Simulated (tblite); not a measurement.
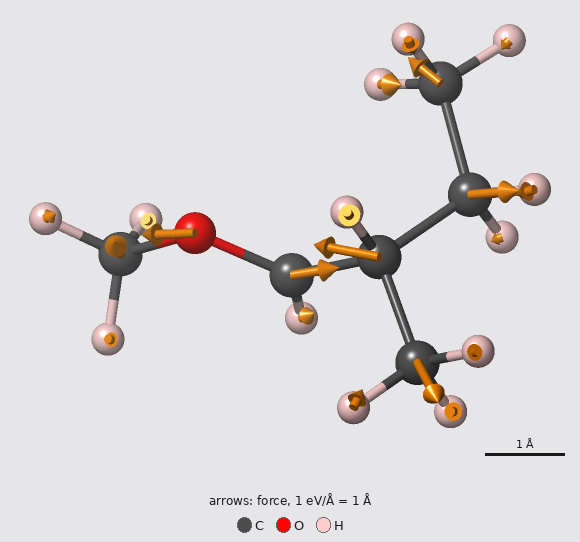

Starting geometry of C6H13O (multiplicity 2) with the computed forces as orange arrows. Style: ball-and-stick. Shown at a tilt.

The calculation used GFN2-xTB geometry optimisation, gas phase (tblite). 

**Is this structure relaxed? If not, where do the atoms go?**

It isn't relaxed: the largest force vector, on a C atom, is 1.08 eV/Å. The final displacements have little in common with the starting forces (cosine between the two patterns 0.05). The atom that moves furthest after the best rigid fit is an H atom (0.52 Å). By element the largest moves are H 0.52 Å, C 0.21 Å, O 0.18 Å. Near-neighbour distances that change, for instance: C–C 1.516 → 1.541 Å, C–O 1.421 → 1.400 Å, C–C 1.503 → 1.484 Å, C–H 1.106 → 1.094 Å. Bond angles that change, for instance: C–O–C 112.7° → 115.7°, C–C–H 123.8° → 121.0°, H–C–H 111.3° → 108.6°. Over 110 geometry steps the energy falls by 1.85 kcal/mol.

Run time: the GFN2-xTB geometry optimisation behind this (20 atoms in its input) took 0.98 s (wall time) on one thread of Arm Neoverse N1, with a peak memory of 0.18 GiB. The host was shared with other jobs, which can slow a run.
